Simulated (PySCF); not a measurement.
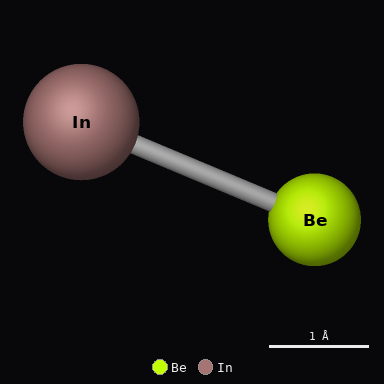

A diatomic species, drawn at its PBE0/3-21G (UKS) bond length. The species is neutral and a spin doublet. Singly occupied orbitals: π↑. Program: PySCF 2.14.0; non-relativistic.

Give the equilibrium distance, the harmonic wavenumber and the dissociation energy to ground-configuration atoms with CCSD(T)/3-21G (UHF); CCSD/3-21G (UHF); M06-L/3-21G (UKS); MP2/3-21G (UHF); PBE/3-21G (UKS); PBE0/3-21G (UKS); r2SCAN/3-21G (UKS).

The species is BeIn.

```csv
level,r_e (Å),ω_e (cm⁻¹),D_e (eV)
CCSD(T)/3-21G (UHF),2.777,193,0.16
CCSD/3-21G (UHF),2.856,157,0.12
M06-L/3-21G (UKS),2.614,318,0.96
MP2/3-21G (UHF),2.682,242,0.19
PBE/3-21G (UKS),2.582,323,0.87
PBE0/3-21G (UKS),2.595,312,0.69
r2SCAN/3-21G (UKS),2.556,334,0.80
```
